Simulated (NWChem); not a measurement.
# BH₃O₃: single-point calculation

BH₃O₃, multiplicity 3, computed with SVWN5/def2-SVPD, UKS (NWChem 7.3.0).

The run did not end well. The geometry is that of the parent species in another charge or spin state. The geometry comes from this level: PBE0-D4/def2-TZVP.

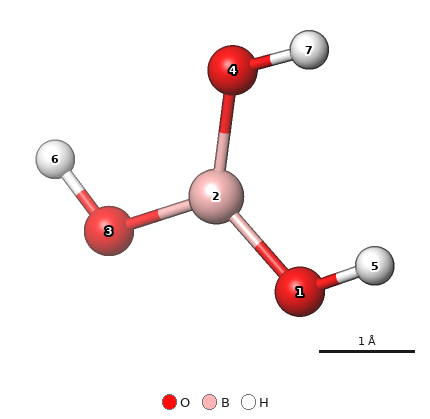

The structure (ball-and-stick view, seen at a tilt; atoms are numbered from 1 in the order of the input).

The input:
```python
from ase import Atoms
from ase.calculators.nwchem import NWChem

system = Atoms(['O', 'B', 'O', 'O', 'H', 'H', 'H'], positions=[
    [-1.109700, 0.802600, 0.321900],
    [-0.012200, -0.006800, 0.228700],
    [0.501200, -0.469300, 1.400100],
    [0.600700, -0.381300, -0.945400],
    [-1.457400, 1.118600, -0.511500],
    [1.266800, -1.028200, 1.254500],
    [0.210500, -0.035700, -1.748300],
])

calc = NWChem(
    label='a',
    theory='dft',
    memory='2200 mb',
    basis='def2-SVPD',
    basispar='spherical bse',
    dft={'xc': 'slater vwn_5', 'mult': '3', 'grid': 'fine', 'convergence': 'energy 1e-08', 'iterations': '100', 'mulliken': None, 'print': 'low'},
    task='energy',
)
system.calc = calc

print("Total energy (eV):", round(system.get_potential_energy(), 6))
```

File a.nwi:
```
title "a"

permanent_dir a

scratch_dir a

start a

geometry units angstrom nocenter noautosym noautoz
  O  -1.1096999999999999e+00 8.0259999999999998e-01 3.2190000000000002e-01
  B  -1.2200000000000001e-02 -6.7999999999999996e-03 2.2869999999999999e-01
  O  5.0119999999999998e-01 -4.6929999999999999e-01 1.4000999999999999e+00
  O  6.0070000000000001e-01 -3.8129999999999997e-01 -9.4540000000000002e-01
  H  -1.4574000000000000e+00 1.1186000000000000e+00 -5.1149999999999995e-01
  H  1.2667999999999999e+00 -1.0282000000000000e+00 1.2544999999999999e+00
  H  2.1049999999999999e-01 -3.5700000000000003e-02 -1.7483000000000000e+00
end

memory 2200 mb

basis spherical bse noprint
   * library def2-SVPD
end

dft
  xc slater vwn_5
  mult 3
  grid fine
  convergence energy 1e-08
  iterations 100
  mulliken
  print low
end

task dft energy
```

Launched with:
```bash
export ASE_NWCHEM_COMMAND="nwchem PREFIX.nwi > PREFIX.nwo"
python run.py
```

The program's output:
```
0:dft energy failed:Received an Error in Communication
--------------------------------------------------------------------------
MPI_ABORT was invoked on rank 0 in communicator MPI COMM 3 DUP FROM 0
  Proc: [[50737,0],0]
  Errorcode: -1

NOTE: invoking MPI_ABORT causes Open MPI to kill all MPI processes.
You may or may not see output from other processes, depending on
exactly when Open MPI kills them.
--------------------------------------------------------------------------
ase.calculators.calculator.CalculationFailed: Calculator "nwchem" failed with command "nwchem a.nwi > a.nwo" failed in . with error code 255
```

What the run reported:

```json
{"quantity": "outcome", "value": "not converged"}
{"quantity": "hardware", "value": "1 thread of Intel Xeon (Granite Rapids), 64 GiB of memory available, shared host"}
{"quantity": "wall time", "value": "2.8 min"}
{"quantity": "peak memory", "value": "0.12 GiB"}
```

What went wrong:

The run did not converge. Its last values are not results. Notes on the run: dft energy failed.
